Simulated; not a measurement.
## Electronic structure of AlBH6O3 in real space

The calculation's input:

```
crystal:
  periodic: [false, false, false]
  atoms:
    - { symbol: B, position_ang: [-0.059243, -0.10135, -0.11319] }
    - { symbol: H, position_ang: [-0.344097, -0.99058, 0.632527] }
    - { symbol: O, position_ang: [1.179614, 0.528131, 0.003871] }
    - { symbol: H, position_ang: [1.826234, -0.007373, 0.451689] }
    - { symbol: O, position_ang: [-0.881077, 0.328836, -1.078775] }
    - { symbol: H, position_ang: [-1.769229, -0.017831, -1.018924] }
    - { symbol: O, position_ang: [-0.592896, 1.088231, 2.141531] }
    - { symbol: Al, position_ang: [0.883648, 1.89028, 1.734807] }
    - { symbol: H, position_ang: [2.220433, 1.332076, 2.384392] }
    - { symbol: H, position_ang: [0.744099, 3.405624, 1.317267] }
    - { symbol: H, position_ang: [-0.615885, 0.111656, 2.135806] }
basis:
  gaussian: { orbitals: "6-31G*" }
hamiltonian:
  xc: hf
relax:
  f_tol: 0.03
  max_steps: 50
output:
  orbitals: {}
```

Command:

```sh
dft run input.yaml --threads 1 --pin off --max-ram 2048MiB --backend cpu --events-out ev --progress --plain --runs-dir out
```

The fields are those of the run's last geometry, not of the input's.

These are results of RHF/6-31G*, not measurements.

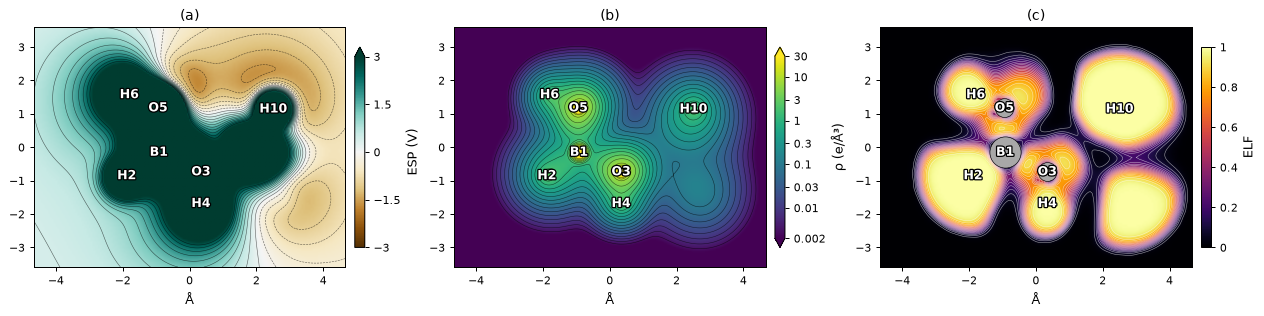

Figure 1. (a) molecular electrostatic potential; (b) total electron density; (c) ELF on the plane of atoms H2, B1 and O3. Grey discs cover the atomic cores in the ELF map.

**Interpret the plot.**

The section cuts through B, H and O sites. B–O (1.33 Å): ρ at the midpoint is about 2.3 e/Å³; the ELF peaks at about 0.90 between the atoms; a short, strongly polar bond. O–H (0.95 Å): ρ at the midpoint is about 3.8 e/Å³; the ELF climbs to about 1 towards the hydrogen, as it does in any bond to H; an ordinary covalent bond to hydrogen. B–O (1.39 Å): ρ is about 2 e/Å³ halfway; the ELF peaks at about 0.90 between the atoms: a shared but strongly polarised pair. B–H (1.19 Å): ρ at the midpoint is about 1.3 e/Å³; the ELF climbs to about 1 towards the hydrogen: an ordinary covalent bond to hydrogen. The ELF also peaks beside O5, away from the bonds: lone-pair regions. In this plane, outside the dense part of the molecule, the potential is most negative (−1.7 V) near O5.

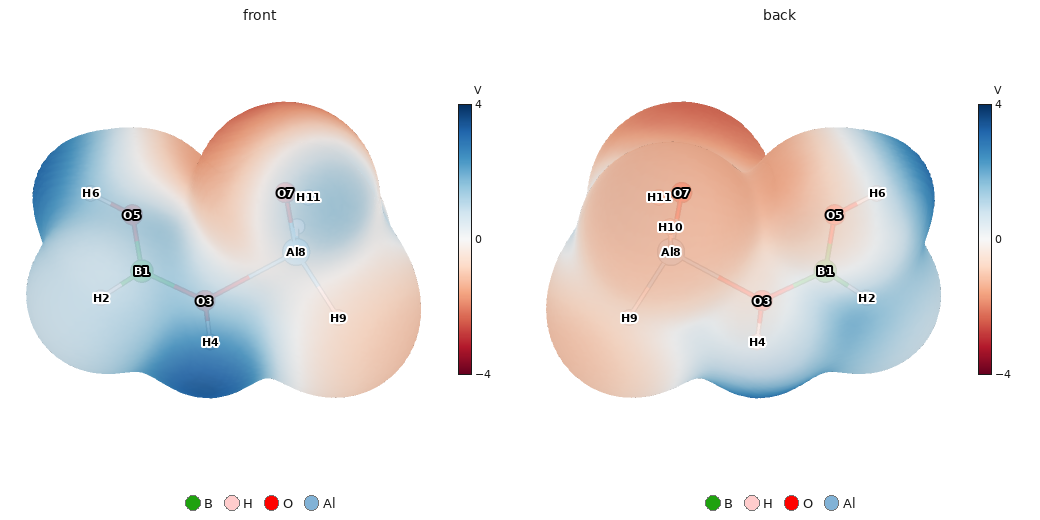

Figure 2. The electrostatic potential painted on the density surface at 0.001 e/bohr³, seen from the front and from behind; the colour scale runs from red (negative) to blue (positive).

**Where is the surface potential most negative and most positive?**

The most negative region (about −2.3 V) lies over O7, the most positive (about +3.3 V) over H4. O7 is a likely acceptor of a hydrogen bond.

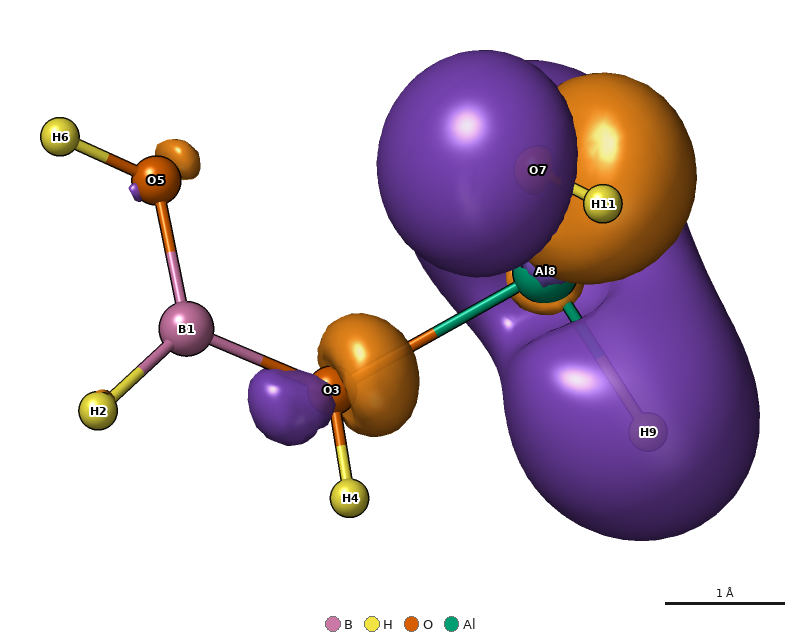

Figure 3. The HOMO−1 at ±0.1 Å⁻³ᐟ² (orange and purple are the two phases), seen at a tilt.

**Where does this orbital lie, and at what energy?**

It lies mainly on O7 (about 40 %), Al8 (about 25 %), H10 (about 15 %) and H9 (about 15 %). Its energy is −11.84 eV.

Timing: the run behind this (11 atoms in its input) took 62 s (wall time) on one thread of Arm Neoverse V1, with a peak memory of 0.14 GiB. The host was shared, and the program was a development build.
